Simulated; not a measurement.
# How strongly the parts of twisted Zr2CO2 MXene/1T-TaS2 bilayer, 21.79° (56 atoms) bind: runs compared

Aim: the interaction energy between the two parts of twisted Zr2CO2 MXene/1T-TaS2 bilayer, 21.79° (56 atoms) and its distance dependence.

Computed with an electronic-structure code: Kohn-Sham DFT, PBE+D3(BJ), PAW (set soft_2), plane waves.

### 1. The cell as built

The cell holds 56 atoms: 7 C, 14 Zr, 14 O, 7 Ta and 14 S. Its edges and angles: a = 8.824 Å, b = 8.824 Å, c = 22.570 Å, α = 90.0°, β = 90.0°, γ = 120.0°. It derives from Zr2CO2 and TaS2. Zr2CO2 MXene (a = 3.31 Å) under 1T-TaS2 (a = 3.36 Å), bilayer, commensurate cell of 7 unit cells a layer, twist 21.79 deg, both strained to the mean lattice constant; facing planes 2.91 Å apart; 12 Å of vacuum; layers as built, displaced by a Gaussian of 0.01 Å. Regions: layer 1, 35 atoms (7 C, 14 Zr and 14 O); layer 2, 21 atoms (7 Ta and 14 S). Vacuum lies along c.

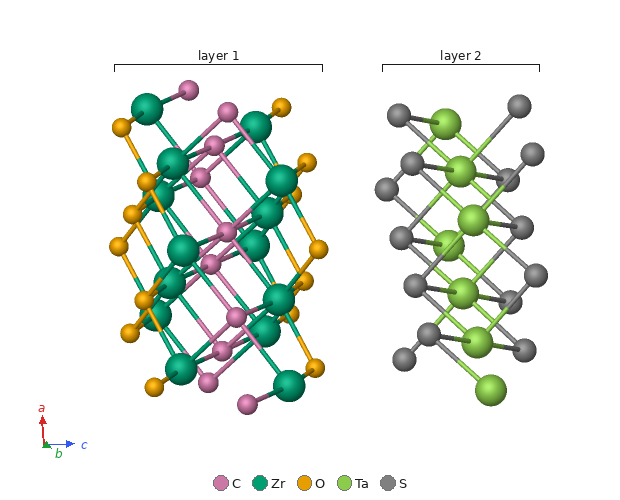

The cell as built. Some periodic images of atoms are drawn too.

Limits known from the start: The levels lack spin–orbit coupling, which is large for the heavy elements here.

### 2. The reference run

The reference is a single point at the end of the relaxation.

The parts (lower: layer 1 and upper: layer 2) keep their atoms where they stand in it, and shifted cells move the upper part rigidly.

Its input, with most atom lines left out:

```yaml
crystal:
  lattice:
    - [8.8236, 0.0, 0.0]
    - [-4.4118, 7.64146, 0.0]
    - [0.0, 0.0, 22.57]
  atoms:
    - { symbol: C, position: [0.00249, 0.99833, 0.36809] }
    - { symbol: Zr, position: [0.19278, 0.23601, 0.42991] }
    - { symbol: Zr, position: [0.2405, 0.04584, 0.30665] }
    - { symbol: O, position: [0.24083, 0.04621, 0.46948] }
    - { symbol: O, position: [0.19282, 0.23628, 0.2667] }
    - { symbol: C, position: [0.14526, 0.42666, 0.36832] }
    - { symbol: Zr, position: [0.33559, 0.66432, 0.42979] }
    [... atom lines 8 to 56 left out ...]
kpoints:
  mp_grid: { grid: [3, 3, 1] }
hamiltonian:
  xc: pbe
  dispersion: d3bj
scf:
  occupations: { method: fermi_dirac, width: 0.025 }
output:
  forces: true
  populations: true
  dos:
    method: { smearing: { sigma: 0.15 } }
    de: 0.1
    projected:
      site_lists:
        C: [C]
        O: [O]
        S: [S]
        Ta: [Ta]
        Zr: [Zr]
        layer_1: [0, 1, 2, 3, 4, 5, 6, 7, 8, 9, 10, 11, 12, 13, 14, 15, 16, 17, 18, 19, 20, 21, 22, 23, 24, 25, 26, 27, 28, 29, 30, 31, 32, 33, 34]
        layer_2: [35, 36, 37, 38, 39, 40, 41, 42, 43, 44, 45, 46, 47, 48, 49, 50, 51, 52, 53, 54, 55]
  eigenvalues: true
  write_density: true
  write_potential: true
  volumetric_format: npy
```

```
free energy per atom   : -2687.6566 eV/atom
r.m.s. force component : 0.01015 eV/Å
```

3 levels are partly filled, by over 2 % (on the run's k-points): at this level the cell shows no clear gap. Levels of broken or missing bonds inside a gap of the host would look the same.

### 3. The runs

Each row is one run, on 8 threads of Arm Neoverse V1, shared host. The free energy is the program's total, comparable only between runs with the same functional, potentials and atoms, or as a whole against its parts.

| run | atoms | outcome | ionic steps, all passes | free energy (eV) | time | host memory (GiB) |
| --- | --- | --- | --- | --- | --- | --- |
| Single point at the start | 56 | converged | - | -150508.430 | 62 s | 8.6 |
| Relaxation | 56 | converged | 9 | -150508.772 | 7.4 min | 8.6 |
| Single point at the relaxed geometry | 56 | converged | - | -150508.772 | 1.8 min | 8.6 |
| The lower part alone | 35 | converged | - | -68324.612 | 43 s | 5.4 |
| The upper part alone | 21 | converged | - | -82182.313 | 23 s | 3.7 |
| Upper part moved by +0.3 Å | 56 | converged | - | -150508.651 | 64 s | 8.6 |
| Upper part moved by -0.3 Å | 56 | converged | - | -150508.549 | 67 s | 8.6 |
| Upper part moved by +0.8 Å | 56 | converged | - | -150508.260 | 61 s | 8.7 |
| Upper part moved by +1.6 Å | 56 | converged | - | -150507.741 | 67 s | 8.6 |
| Upper part moved by +3 Å | 56 | converged | - | -150507.331 | 68 s | 8.6 |
| Whole cell, PBE+D4 | 56 | converged | - | -150505.263 | 56 s | 8.6 |
| Lower part, PBE+D4 | 35 | converged | - | -68322.835 | 25 s | 5.3 |
| Upper part, PBE+D4 | 21 | converged | - | -82181.359 | 13 s | 3.5 |
| Lower part, r2SCAN+rVV10 | 35 | converged | - | -68474.250 | 96 s | 9.9 |

In some runs the program notes that the exchange-correlation potential is rough where the density is thin.

### 4. Interaction energy

Whole cell less its two parts, each frozen at the geometry of the whole and solved in the same cell with the same functional, so that energy zeros cancel. The upper part is 'layer 2' and the lower part 'layer 1'. The nearest atoms of the two parts stand 2.99 Å apart. The face is 67.42 Å².

| functional | interaction energy (eV) | of it, the added dispersion term (eV) | per area (meV/Å²) | per area (J/m²) | per atom of the upper part (meV) |
| --- | --- | --- | --- | --- | --- |
| PBE+D3(BJ) | -1.847 | -2.165 | -27.4 | -0.44 | -88.0 |
| PBE+D4 | -1.068 | -1.386 | -15.8 | -0.25 | -50.9 |

### 5. Energy against separation

The upper part is moved rigidly along the normal from its place in the reference.

| shift (Å) | energy change (eV) | per area (meV/Å²) | share of the binding lost (%) |
| --- | --- | --- | --- |
| -0.3 | 0.222 | 3.30 | - |
| +0.0 | 0.000 | 0.00 | - |
| +0.3 | 0.120 | 1.79 | 7 |
| +0.8 | 0.512 | 7.59 | 28 |
| +1.6 | 1.031 | 15.29 | 56 |
| +3.0 | 1.440 | 21.36 | 78 |

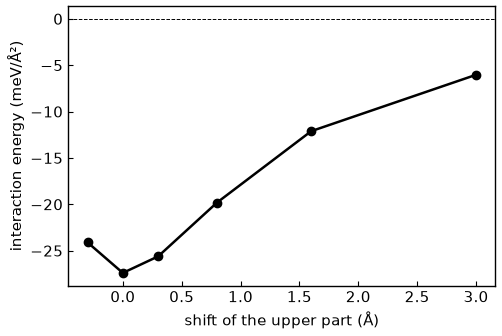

Interaction energy against the shift of the upper part; zero is the parts apart.

### 6. Levels of whole and parts

| cell | gap (eV) | vacuum level at the upper face, over the highest filled level, or over E_F where no gap is given (eV) | moment (μB) |
| --- | --- | --- | --- |
| whole | - | 5.17 | no spin |
| lower part | 1.15 | 5.24 | no spin |
| upper part | - | 5.19 | no spin |

A dash marks a cell without a clear gap, or without a flat potential in the vacuum.

### 7. What came out

The parts bind with 27.4 meV/Å² (1.85 eV for the cell) at the level PBE+D3(BJ), the size of van der Waals binding between sheets. The added dispersion term contributes -2.165 eV, the functional itself 0.318 eV. At this one geometry the functionals range from -27.4 (PBE+D3(BJ)) to -15.8 meV/Å² (PBE+D4). The curvature over ±0.3 Å is 0.90×10²⁰ N/m³, and the energy rises faster on the near side. At +3.0 Å, 78 % of the binding is lost; the shift also narrows the vacuum to the periodic image.

Caveats: The functionals run at their own default cutoffs. The parts are frozen, so the energy of their deformation isn't counted. No correction is made for dipoles across the vacuum, and the parts also feel their periodic images through it. The electron count is odd and the run has no spin polarisation.

The DFT runs together took 20 min of wall time.

[Logs are printed without paths, hosts, clocks, repeated set-up lines and the standing remarks that a program may print on its own settings, such as how far it seeks lower states.]

[Hosts, paths, dates, database ids (printed as entryN), source tags and the programs' standing remarks are cut or masked in the printed files.]
